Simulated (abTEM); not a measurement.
# ScAl₃ seen along [001] in a scanning transmission electron microscope

ScAl₃ in the cubic space group Pm3̄m, with a = 4.104 Å. Multislice simulation (abTEM) with 100 keV electrons focused to a probe of 25 mrad half-angle, through 16 Å of crystal along [001], with the atoms at rest. The potential is that of free atoms plus the change by bonding from a PBE density from GPAW (a 450 eV cutoff and 6 × 6 × 6 k-points). The annular bright-field detector collects from 12 to 25 mrad. Symbols in the lower left quarter mark the atom columns.

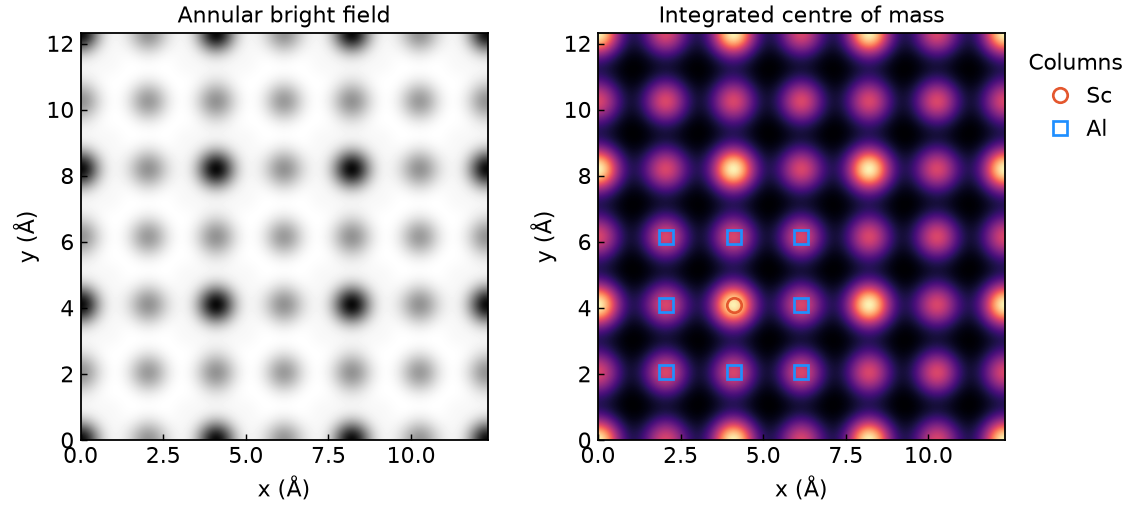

In the annular bright field atoms are dark: the Sc column lies about 21 % under the open gap and Al about 9 %. The integrated centre-of-mass signal is built from the deflection of the beam and is bright on the atoms; here the Sc column is the brightest and Al the faintest of the columns.

Measured cost: 9.4 s on 1 thread of Arm Neoverse N1, shared host (abTEM, STEM image, ScAl3).
